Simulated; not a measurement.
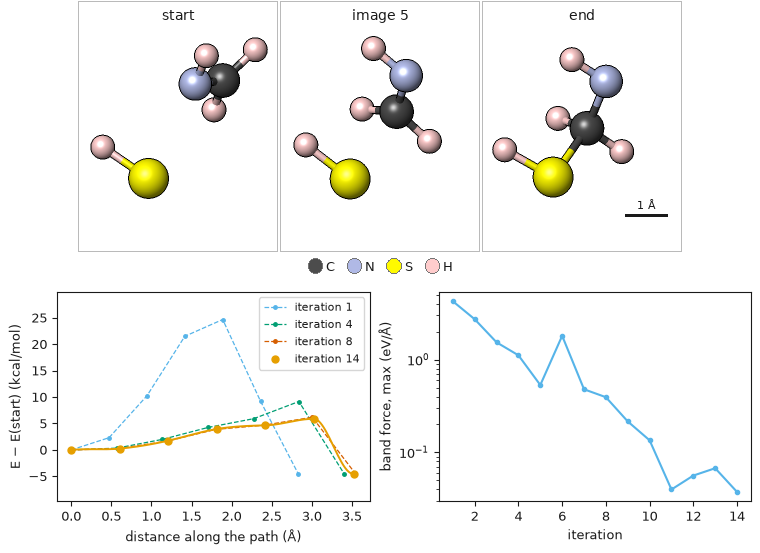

NEB run on CH$_{4}$NS (multiplicity 2), made up of CH$_{3}$N and HS. Images are numbered from 0 (start) to 6 (end). The plot follows the band through its iterations. A ball-and-stick model, seen from a free direction.

Method: UKS PBE0-D4/def2-SVP.

Input
```yaml
crystal:
  periodic: [false, false, false]
  atoms:
    - {symbol: C, position_ang: [0.601798, -0.967289, 0.025007]}
    - {symbol: N, position_ang: [0.262478, 0.170090, 0.442522]}
    - {symbol: S, position_ang: [-1.926756, 1.203275, -0.513582]}
    - {symbol: H, position_ang: [0.212441, -1.306836, -0.934875]}
    - {symbol: H, position_ang: [1.265541, -1.646672, 0.568621]}
    - {symbol: H, position_ang: [0.647921, 0.410855, 1.354392]}
    - {symbol: H, position_ang: [-1.063423, 2.136479, -0.942084]}
basis:
  gaussian: {orbitals: def2-SVP}
magnetization: {spin_polarized: true, initial_magnetization: 1}
hamiltonian: {xc: pbe0, dispersion: d4}
neb:
  images: 5
  climbing: true
  max_iterations: 40
  initial_path: idpp
  final_atoms:
    - {symbol: C, position_ang: [0.088613, -0.537988, -0.143201]}
    - {symbol: N, position_ang: [0.088521, -0.444335, 1.273115]}
    - {symbol: S, position_ang: [-1.122808, 0.645487, -0.846043]}
    - {symbol: H, position_ang: [-0.268414, -1.517892, -0.465132]}
    - {symbol: H, position_ang: [1.063858, -0.346130, -0.604248]}
    - {symbol: H, position_ang: [0.502733, 0.460985, 1.515627]}
    - {symbol: H, position_ang: [-0.352503, 1.739774, -0.730118]}
```

Command:
```bash
dft run in.yaml --threads 2 --pin off --events-out ev --progress --plain --max-ram 4352MiB
```

Did the band converge, and can the barrier be trusted?

The run is converged, with reservations. The band converged in 14 iterations. The largest component of the band force went from 4.3 to 0.037 eV/Å. The climbing image converged on the top of the path. The largest force component is 0.32 eV/Å at the start and 0.32 eV/Å at the end; unless such forces sit on atoms held in place, that end is no minimum, and the barrier measured from it can be far off. The first iteration put the highest image at 24.7 kcal/mol. Forward barrier 5.9 kcal/mol, backward barrier 10.4 kcal/mol, with image 5 at the top; the reaction energy is −4.5 kcal/mol.

Limits of the set-up: the start holds two separate molecules, 2.6 Å apart at their closest, whose relative position is a soft coordinate.

Cost: the run behind this (7 atoms in its input) needed 2 min on 2 threads of Arm Neoverse V2. The host was shared with other jobs. The program was a development build.
